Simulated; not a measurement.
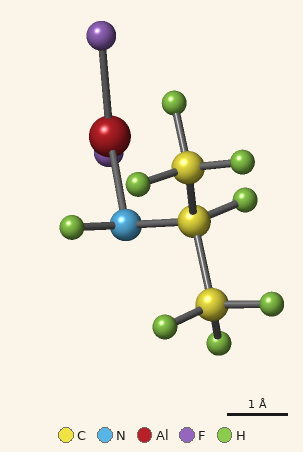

This is the input geometry for a relaxation of C3H8AlF2N (coarse preliminary run). Style: ball-and-stick. Shown from a free direction.

The start comes from a force field.

All numbers below come from an electronic-structure code, RKS PBE-D4/def2-SVP.

Input
```yaml
crystal:
  periodic: [false, false, false]
  atoms:
    - {symbol: C, position_ang: [-0.309200, -0.116800, 1.422600]}
    - {symbol: C, position_ang: [0.407900, -0.212000, 0.084800]}
    - {symbol: C, position_ang: [0.944600, -1.622100, -0.065800]}
    - {symbol: N, position_ang: [-0.370600, 0.089700, -1.078200]}
    - {symbol: Al, position_ang: [-0.690400, 1.956100, -1.426700]}
    - {symbol: F, position_ang: [-1.506600, 3.015900, -0.183400]}
    - {symbol: F, position_ang: [-0.101100, 2.683800, -2.956700]}
    - {symbol: H, position_ang: [-1.180000, -0.756600, 1.434200]}
    - {symbol: H, position_ang: [0.318400, -0.277800, 2.308900]}
    - {symbol: H, position_ang: [-0.733500, 0.964900, 1.558800]}
    - {symbol: H, position_ang: [1.268100, 0.490300, 0.124100]}
    - {symbol: H, position_ang: [1.683000, -1.840700, 0.809100]}
    - {symbol: H, position_ang: [1.501000, -1.683400, -1.015700]}
    - {symbol: H, position_ang: [0.131200, -2.361400, -0.043700]}
    - {symbol: H, position_ang: [-1.384600, -0.380600, -0.943100]}
basis:
  gaussian: {orbitals: def2-SVP}
hamiltonian: {xc: pbe, dispersion: d4}
relax: {f_tol: 0.03, max_steps: 200}
```

Run as
```bash
dft run in.yaml --threads 4 --pin off --events-out ev --progress --plain --max-ram 11315MiB
```

What does the optimiser find from here?

Answer. The largest move after the best rigid fit is that of F6, 2.42 Å. By element the largest moves are F 2.42 Å, H 0.60 Å, N 0.45 Å, C 0.36 Å, Al 0.30 Å. Near-neighbour distances that change, for instance: N4–Al5 1.925 → 1.767 Å, Al5–F6 1.826 → 1.671 Å, Al5–F7 1.794 → 1.669 Å, N4–H15 1.126 → 1.025 Å. Bond angles that change, for instance: Al5–N4–H15 106.1° → 120.9°, C2–N4–Al5 116.2° → 126.8°, C1–C2–N4 116.4° → 111.3°. Over 24 accepted moves (28 points after the start) the energy falls by 32.0 kcal/mol. The largest force component goes from 3.8 to 0.012 eV/Å. The line search rejected the trial steps at points 19, 21, 26, 27 of the run, counted from 0. The forces were under the threshold at step 23 (counted from 0), but the run went on from there. Cost: 62 s on 4 threads of Arm Neoverse V1, with other jobs on the host.

The structure at the end:

```xyz
15

C    -0.5550   -0.3251    1.5923
C     0.2628   -0.1075    0.3122
C     1.0397   -1.3691   -0.0872
N    -0.5853    0.3652   -0.7877
Al   -0.4693    1.9193   -1.6196
F     0.7092    3.0124   -1.1635
F    -1.5135    2.3225   -2.8576
H    -1.3167   -1.1199    1.4391
H     0.0885   -0.6365    2.4406
H    -1.0878    0.6035    1.8787
H     1.0028    0.6996    0.5133
H     1.7195   -1.7040    0.7229
H     1.6434   -1.1849   -0.9981
H     0.3410   -2.2054   -0.3062
H    -1.3008   -0.3207   -1.0500
```

After the run, drawn alike:

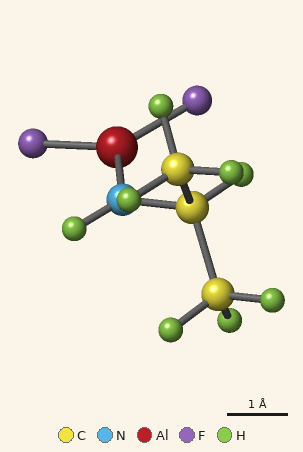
